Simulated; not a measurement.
# GaN/AlN: band offsets and transmission through a thin layer, part 4 of 6

Aim: the band alignment of GaN/AlN and what a thin layer of the second crystal passes. The lead is GaN zinc blende(111) and the layer set into it AlN zinc blende(111), on a common net of side 3.217 Å (+0.0 % and +3.4 % against typed lattice constants near PBE's). Layer spacings come from each crystal relaxed along the normal on that net, and the joins take bond lengths estimated from both crystals. The first steps treat the bulk crystals alone. A measured valence offset exists (0.60 eV, GaN higher) and is compared at the end.

PBE DFT, plane waves, PAW files (the session's first sound run).

So far. Step 6 (Transmission through the layer, stack GaN 14 / AlN 2 …): At the listed wavevectors the lead's channels close after -0.00 eV and open again at +1.62 eV (grid energies). At +1.82 eV, 0.2 eV over the upper of these grid energies, the mean transmission is 0.77, and at -0.20 eV it is 0.98. In the worse lead the potential repeats within 8.6 meV, which the program lets pass.

**8. Transmission through the layer, stack GaN 14 / AlN 6, barrier thickness 7.57 Å**

Level of this step: PBE DFT, plane waves, PAW files; ballistic transmission by layer matching, the first crystal as both leads.

System of this step: GaN (14) / AlN (6). The cell holds 20 atoms: 10 N, 7 Ga and 3 Al. Its edges and angles: a = 3.217 Å, b = 3.217 Å, c = 25.990 Å, α = 93.5°, β = 86.5°, γ = 120.0°. Regions: 0: GaN, 14 atoms (7 N and 7 Ga); 1: AlN, 6 atoms (3 N and 3 Al). The structure's axis is c.

A thicker layer on the same net, with the same lead.

input.yaml

```yaml
crystal:
  lattice:
    - [3.217, 0.0, 0.0]
    - [-1.6085, 2.786003724, 0.0]
    - [1.6085, -0.928667908, 25.9239951609]
  atoms:
    - { symbol: "N", position: [0.0, 0.0, 0.0] }
    - { symbol: Ga, position: [0.3248964896, 0.6751035104, 0.0253105312] }
    - { symbol: "N", position: [0.2995671569, 0.7004328431, 0.1012985293] }
    - { symbol: Ga, position: [0.6244636465, 0.3755363535, 0.1266090605] }
    - { symbol: "N", position: [0.5991343138, 0.4008656862, 0.2025970586] }
    - { symbol: Ga, position: [-0.0759691966, 0.0759691966, 0.2279075898] }
    - { symbol: "N", position: [-0.1012985293, 0.1012985293, 0.3038955879] }
    - { symbol: Ga, position: [0.2235979603, 0.7764020397, 0.3292061191] }
    - { symbol: "N", position: [0.1982686276, 0.8017313724, 0.4051941172] }
    - { symbol: Ga, position: [0.5231651172, 0.4768348828, 0.4305046484] }
    - { symbol: "N", position: [0.4978357845, 0.5021642155, 0.5064926465] }
    - { symbol: Ga, position: [-0.1772677259, 0.1772677259, 0.5318031777] }
    - { symbol: "N", position: [-0.2025970586, 0.2025970586, 0.6077911758] }
    - { symbol: Ga, position: [0.122299431, 0.877700569, 0.633101707] }
    - { symbol: "N", position: [0.0972812291, 0.9027187709, 0.7081563126] }
    - { symbol: Al, position: [0.4228696864, 0.5771303136, 0.7313909408] }
    - { symbol: "N", position: [0.3982911964, 0.6017088036, 0.8051264109] }
    - { symbol: Al, position: [-0.2761203464, 0.2761203464, 0.8283610391] }
    - { symbol: "N", position: [-0.3006988364, 0.3006988364, 0.9020965092] }
    - { symbol: Al, position: [0.0248896209, 0.9751103791, 0.9253311374] }
kpoints:
  mp_grid: { grid: [12, 12, 1] }
scf:
  occupations: { method: fixed }
  max_iter: 120
hamiltonian:
  xc: pbe
output:
  eigenvalues: true
  transmission:
    leads: [[6, 8]]
    kpoints: [[0.0, 0.0]]
    e_range: [-1.5, 3.5]
    de: 0.06
  write_potential: true
  write_density: true
  volumetric_format: npy
```

On the command line:

```
$ dft run input.yaml --threads 4 --pin off --max-ram 16384MiB --backend cpu --events-out ev --progress --plain --runs-dir out
```

Numbers of over 12 decimals in the logs are rounded to 6 here.

The log of the run:

```text
[...]
Crystal: 20 atoms, lattice volume = 232.346 Å³
Basis set: ecut = 420 eV, 4605 PW (Γ)
Bands: 95, of which v1, the nominal top of the filled ones, is band 75 counted from 1 (74 counted from 0)
Symmetry: 2 space group operations
k-points: 43 of 144 (time reversal used)
[...]
k-point 42: bands = [... 71 lower, 7.2799, 7.4503, 7.6176, 7.6361, 11.3717, 12.2159, 12.2467, 13.1813, ... 16 higher]
--- Transmission ---
  basis      : 85 plane waves across, 35 finite elements along
  points     : 1, as listed
[...]
channels       : 0.000000e0 a spin
[...]
slowest decay  : 0.1144 /Å at (0.0000, 0.0000)
  junction   : crystal 0 to crystal 0, 9.19 to 32.49 Å
    transmission   : 0.000000e0 a spin
[...]
[key lines of the parts left out:]
SCF converged after 8 iterations
Free energy (F): -31947.781295 eV
Fermi energy:    8.594061 eV
```

It took 19 s on 4 threads of AMD EPYC 9R14 (Zen 4), shared host; peak memory 1.2 GiB.

At the listed wavevectors the lead's channels close after -0.00 eV and open again at +1.62 eV (grid energies). At +1.82 eV, 0.2 eV over the upper of these grid energies, the mean transmission is 0.16, and at -0.20 eV it is 0.25. In the worse lead the potential repeats within 24 meV, which the program lets pass.

**9. T(E) of the stack, stack GaN 14 / AlN 8, barrier thickness 10.08 Å**

System of this step: GaN (14) / AlN (8). The cell holds 22 atoms: 11 N, 7 Ga and 4 Al. Cell: a = 3.217 Å, b = 3.217 Å, c = 28.498 Å, α = 86.8°, β = 93.2°, γ = 120.0°. Regions: 0: GaN, 14 atoms (7 N and 7 Ga); 1: AlN, 8 atoms (4 N and 4 Al). The structure's axis is c.

A thicker layer on the same net, with the same lead.

input.yaml

```yaml
crystal:
  lattice:
    - [3.217, 0.0, 0.0]
    - [-1.6085, 2.786003724, 0.0]
    - [-1.6085, 0.928667908, 28.4378475202]
  atoms:
    - { symbol: "N", position: [0.0, 0.0, 0.0] }
    - { symbol: Ga, position: [0.3410243759, 0.6589756241, 0.0230731277] }
    - { symbol: "N", position: [0.3641146431, 0.6358853569, 0.0923439294] }
    - { symbol: Ga, position: [0.705139019, 0.294860981, 0.1154170571] }
    - { symbol: "N", position: [0.7282292863, 0.2717707137, 0.1846878588] }
    - { symbol: Ga, position: [0.0692536622, -0.0692536622, 0.2077609865] }
    - { symbol: "N", position: [0.0923439294, -0.0923439294, 0.2770317882] }
    - { symbol: Ga, position: [0.4333683053, 0.5666316947, 0.3001049159] }
    - { symbol: "N", position: [0.4564585725, 0.5435414275, 0.3693757175] }
    - { symbol: Ga, position: [0.7974829484, 0.2025170516, 0.3924488453] }
    - { symbol: "N", position: [0.8205732156, 0.1794267844, 0.4617196469] }
    - { symbol: Ga, position: [0.1615975915, -0.1615975915, 0.4847927746] }
    - { symbol: "N", position: [0.1846878588, -0.1846878588, 0.5540635763] }
    - { symbol: Ga, position: [0.5257122347, 0.4742877653, 0.577136704] }
    - { symbol: "N", position: [0.5485188745, 0.4514811255, 0.6455566234] }
    - { symbol: Al, position: [0.8889124513, 0.1110875487, 0.666737354] }
    - { symbol: "N", position: [0.911318249, 0.088681751, 0.7339547469] }
    - { symbol: Al, position: [0.2517118259, -0.2517118259, 0.7551354776] }
    - { symbol: "N", position: [0.2741176235, -0.2741176235, 0.8223528705] }
    - { symbol: Al, position: [0.6145112004, 0.3854887996, 0.8435336012] }
    - { symbol: "N", position: [0.636916998, 0.363083002, 0.9107509941] }
    - { symbol: Al, position: [0.9773105749, 0.0226894251, 0.9319317247] }
kpoints:
  mp_grid: { grid: [12, 12, 1] }
scf:
  occupations: { method: fixed }
  max_iter: 120
hamiltonian:
  xc: pbe
output:
  eigenvalues: true
  transmission:
    leads: [[6, 8]]
    kpoints: [[0.0, 0.0]]
    e_range: [-1.5, 3.5]
    de: 0.06
  write_potential: true
  write_density: true
  volumetric_format: npy
```

The log of the run:

```text
[...]
Crystal: 22 atoms, lattice volume = 254.876 Å³
Basis set: ecut = 420 eV, 5075 PW (Γ)
Bands: 101, of which v1, the nominal top of the filled ones, is band 79 counted from 1 (78 counted from 0)
Symmetry: 2 space group operations
k-points: 43 of 144 (time reversal used)
[...]
k-point 42: bands = [... 75 lower, 7.2245, 7.3378, 7.4331, 7.5038, 11.1191, 11.8714, 12.0384, 12.8213, ... 18 higher]
--- Transmission ---
  basis      : 85 plane waves across, 38 finite elements along
  points     : 1, as listed
[...]
channels       : 0.000000e0 a spin
[...]
slowest decay  : 0.1143 /Å at (0.0000, 0.0000)
  junction   : crystal 0 to crystal 0, 9.19 to 35.00 Å
    transmission   : 0.000000e0 a spin
[...]
[key lines of the parts left out:]
SCF converged after 8 iterations
Free energy (F): -32871.926815 eV
Fermi energy:    8.467595 eV
```

Elapsed: 23 s, on 4 threads; peak memory 1.3 GiB.

One spin. Table of transmission, mean over the listed wavevectors by energy, zero at the highest filled level on the SCF mesh:

```tsv
energy (eV)	transmission, mean over the listed wavevectors
-1.5000	0.870
-1.2600	0.670
-1.0200	0.478
-0.7800	0.333
-0.4800	0.207
-0.2400	0.127
0.0000	0.0224
0.2400	0
0.4800	0
0.7200	0
1.0200	0
1.2600	0
1.5000	0
1.7400	0.0463
1.9800	0.102
2.2200	0.175
2.5200	0.326
2.7600	0.511
3.0000	0.728
3.2400	0.912
```

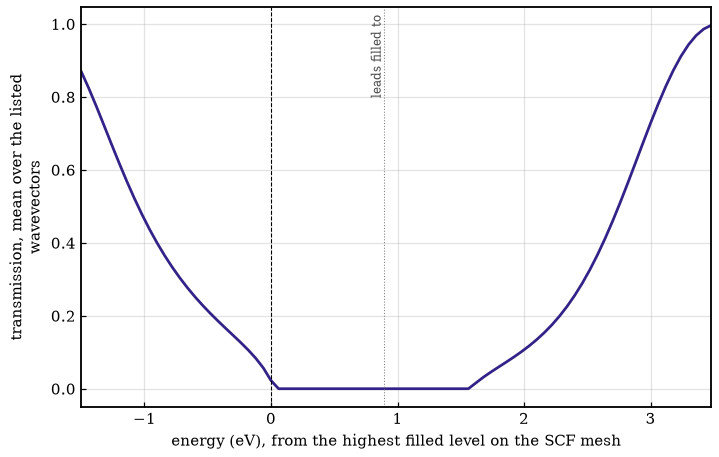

Transmission, mean over the listed wavevectors against energy.

At the listed wavevectors the lead's channels close after -0.00 eV and open again at +1.62 eV (grid energies). At +1.82 eV, 0.2 eV over the upper of these grid energies, the mean transmission is 0.064, and at -0.20 eV it is 0.11. In the worse lead the potential repeats within 29 meV, which the program flags as too much for a lead, so a field runs through the lead, as a polar stacking gives, or the lead is short.

**10. Transmission through the layer, stack GaN 14 / AlN 10, barrier thickness 12.59 Å**

System of this step: GaN (14) / AlN (10). The cell holds 24 atoms: 12 N, 7 Ga and 5 Al. Cell: a = 3.217 Å, b = 3.217 Å, c = 30.952 Å, α = 90.0°, β = 90.0°, γ = 120.0°. Regions: 0: GaN, 14 atoms (7 N and 7 Ga); 1: AlN, 10 atoms (5 N and 5 Al). The structure's axis is c.

A thicker layer on the same net, with the same lead.

input.yaml

```yaml
crystal:
  lattice:
    - [3.217, 0.0, 0.0]
    - [-1.6085, 2.786003724, 0.0]
    - [0.0, 0.0, 30.9516998795]
  atoms:
    - { symbol: "N", position: [0.0, 0.0, 0.0] }
    - { symbol: Ga, position: [0.3333333333, 0.6666666667, 0.0211991616] }
    - { symbol: "N", position: [0.3333333333, 0.6666666667, 0.0848438888] }
    - { symbol: Ga, position: [0.6666666667, 0.3333333333, 0.1060430504] }
    - { symbol: "N", position: [0.6666666667, 0.3333333333, 0.1696877776] }
    - { symbol: Ga, position: [0.0, 0.0, 0.1908869392] }
    - { symbol: "N", position: [0.0, 0.0, 0.2545316665] }
    - { symbol: Ga, position: [0.3333333333, 0.6666666667, 0.2757308281] }
    - { symbol: "N", position: [0.3333333333, 0.6666666667, 0.3393755553] }
    - { symbol: Ga, position: [0.6666666667, 0.3333333333, 0.3605747169] }
    - { symbol: "N", position: [0.6666666667, 0.3333333333, 0.4242194441] }
    - { symbol: Ga, position: [0.0, 0.0, 0.4454186057] }
    - { symbol: "N", position: [0.0, 0.0, 0.5090633329] }
    - { symbol: Ga, position: [0.3333333333, 0.6666666667, 0.5302624945] }
    - { symbol: "N", position: [0.3333333333, 0.6666666667, 0.5931254468] }
    - { symbol: Al, position: [0.6666666667, 0.3333333333, 0.6125859091] }
    - { symbol: "N", position: [0.6666666667, 0.3333333333, 0.6743440025] }
    - { symbol: Al, position: [0.0, 0.0, 0.6938044648] }
    - { symbol: "N", position: [0.0, 0.0, 0.7555625581] }
    - { symbol: Al, position: [0.3333333333, 0.6666666667, 0.7750230204] }
    - { symbol: "N", position: [0.3333333333, 0.6666666667, 0.8367811138] }
    - { symbol: Al, position: [0.6666666667, 0.3333333333, 0.8562415761] }
    - { symbol: "N", position: [0.6666666667, 0.3333333333, 0.9179996694] }
    - { symbol: Al, position: [0.0, 0.0, 0.9374601317] }
kpoints:
  mp_grid: { grid: [12, 12, 1] }
scf:
  occupations: { method: fixed }
  max_iter: 120
hamiltonian:
  xc: pbe
output:
  eigenvalues: true
  dos: { projected: true, e_range: [-5, 7], de: 0.05 }
  transmission:
    leads: [[6, 8]]
    kpoints: [[0.0, 0.0]]
    e_range: [-1.5, 3.5]
    de: 0.06
  write_potential: true
  write_density: true
  volumetric_format: npy
checkpoint:
  write: b10.run
  compress: false
  write_wavefunctions: false
```

The log of the run:

```text
[...]
Crystal: 24 atoms, lattice volume = 277.407 Å³
Basis set: ecut = 420 eV, 5527 PW (Γ)
Bands: 107, of which v1, the nominal top of the filled ones, is band 83 counted from 1 (82 counted from 0)
Symmetry: 6 space group operations
[...]
k-points: 19 of 144 (time reversal used)
[...]
k-point 18: bands = [... 79 lower, 6.3685, 6.5995, 6.6075, 6.6178, 13.4524, 13.4688, 13.5549, 13.6757, ... 20 higher]
--- Transmission ---
  basis      : 85 plane waves across, 43 finite elements along
  points     : 1, as listed
[...]
channels       : 0.000000e0 a spin
[...]
slowest decay  : 0.1143 /Å at (0.0000, 0.0000)
  junction   : crystal 0 to crystal 0, 9.19 to 37.52 Å
    transmission   : 0.000000e0 a spin
[...]
[key lines of the parts left out:]
SCF converged after 8 iterations
Free energy (F): -33796.072513 eV
Fermi energy:    8.361738 eV
```

Wall time 14 s (4 threads); peak memory 1.2 GiB; 53 s of CPU time.

At the listed wavevectors the lead's channels close after -0.00 eV and open again at +1.62 eV (grid energies). At +1.82 eV, 0.2 eV over the upper of these grid energies, the mean transmission is 0.025, and at -0.20 eV it is 0.049. In the worse lead the potential repeats within 33 meV, which the program flags as too much for a lead, so a field runs through the lead, as a polar stacking gives, or the lead is short.

**11. Comparing the runs**

Times are for 4 threads of AMD EPYC 9R14 (Zen 4), shared host. The series side by side:

```tsv
no.	barrier thickness (Å)	potential step in the lower lead (meV)	time	memory (GiB)
1	2.54	8.6	11 s	0.93
2	5.05	17.4	7.3 s	0.87
3	7.57	24	19 s	1.2
4	10.08	29.3	23 s	1.3
5	12.59	33.4	14 s	1.2
```

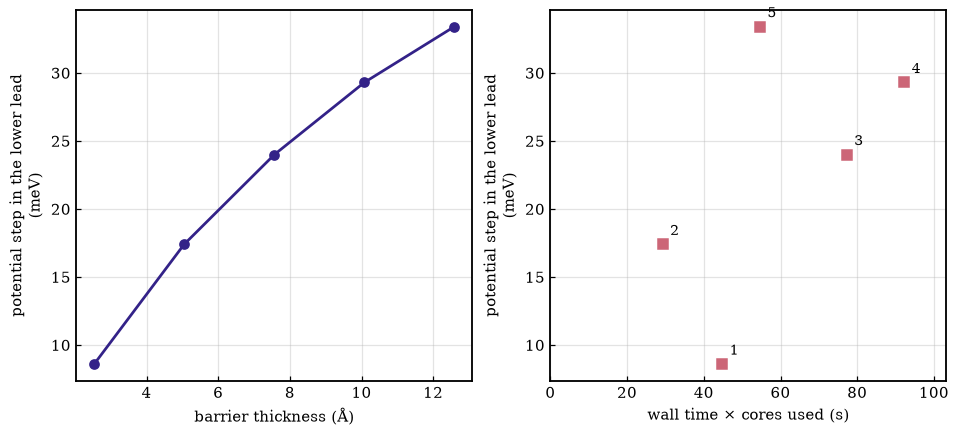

The series as plots; the last panel sets the first result against cost, with the runs numbered as in the table.

The runs together. Transmission, mean over the listed wavevectors against energy, zero at the highest filled level on the SCF mesh:

```tsv
energy (eV)	2.54	5.05	7.57	10.08	12.59
-1.500	0.859	0.717	0.723	0.870	0.999
-1.020	0.861	0.661	0.531	0.478	0.487
-0.600	1.19	0.632	0.399	0.252	0.157
-0.480	1.17	0.605	0.361	0.207	0.115
0.000	0.548	0.194	0.0659	0.0224	0.00767
0.480	0	0	0	0	0
1.020	0	0	0	0	0
1.500	0	0	0	0	0
1.980	0.832	0.488	0.234	0.102	0.0425
2.520	0.906	0.677	0.471	0.326	0.232
3.000	0.932	0.778	0.699	0.728	0.858
```

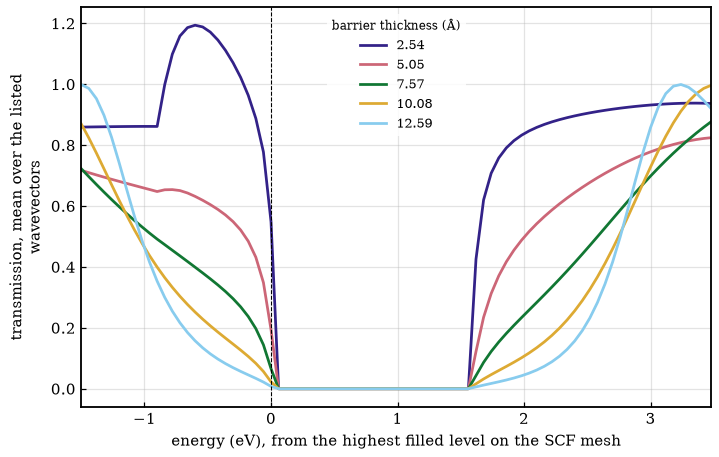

Transmission, mean over the listed wavevectors, plotted against energy.

**12. Aligning the bands**

This step: Band offsets by the line-up of averaged potentials, PBE DFT, plane waves, PAW files.

The middles of both crystals in the thickest stack are taken as bulk-like. The averaged potential there ties each bulk run's band edges to one scale.

align.yaml

```yaml
offset:
  left: { bulk: { run: GaN.run }, window: [5.897, 11.149], period: 2.6261 }
  right: { bulk: { run: AlN.run }, window: [21.928, 26.125], period: 2.5139 }
  interface: { run: b10.run, axis: 3 }
```

On the command line:

```
$ dft align-bands align.yaml -- --threads 4 --pin off
```

The log of the run:

```text
valence offset -0.749 eV, conduction offset +0.760 eV (right less left)
  left: levels by pbe on the potential of pbe; from 5.90 to 11.15 Å its average varies by 0.0665 eV and climbs by -0.0665; the bulk's density to 0.00 %
  right: levels by pbe on the potential of pbe; from 21.93 to 26.12 Å its average varies by 0.0861 eV and climbs by +0.0861; the bulk's density to 0.00 %
  line-up +0.0804 eV
  of the cell's run: the potential's macroscopic average varies by 0.0665 eV from 5.897 to 11.149 Å, more than 0.03 eV: the crystal is too thin there to have an interior, or the window reaches out of it, or the period is not the layers'; the potential's macroscopic average varies by 0.0861 eV from 21.928 to 26.125 Å, more than 0.03 eV: the crystal is too thin there to have an interior, or the window reaches out of it, or the period is not the layers'
```

It took 0.08 s on 4 threads.

This step gave:

- valence-band offset: -0.7494 eV
- conduction-band offset: 0.7605 eV
- line-up of the mean potentials: 0.08037 eV
- climb of the potential across the left window: -0.06647 eV
- climb of the potential across the right window: 0.08607 eV

The valence offset is -0.75 eV. The program warns that the averaged potential varies by up to 0.086 eV inside a window, over its limit of 0.03 eV, so these middles are not quite bulk-like. The climbs have opposite signs, a built-in field, so the offset depends on where the windows lie. By hand: the valence edge lies +4.101 eV from the mean potential in the first crystal and +3.271 eV in the second, and the means differ by +0.080 eV across the join, so the offset is (+3.271) − (+4.101) + (+0.080) = -0.749 eV.

**13. The alignment as a diagram**

This step: Band alignment, PBE DFT, plane waves, PAW files.

No new run: the edges on one scale.

The band alignment (eV, zero at the valence edge of the left side):

```tsv
	conduction bottom	valence top
GaN (PBE)	1.54	0.00
AlN (PBE)	2.30	-0.75
```

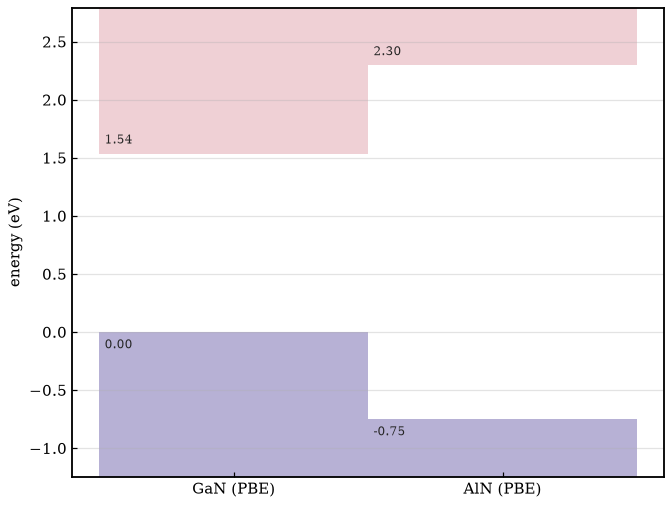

Band alignment. Shaded: valence and conduction bands.

(Part 4 of 6 ends here.)

[Logs are printed without paths, hosts, clocks, repeated set-up lines and the standing remarks that a program may print on its own settings, such as how far it seeks lower states.]

[Hosts, paths, dates, database ids (printed as entryN), source tags and the programs' standing remarks are cut or masked in the printed files.]
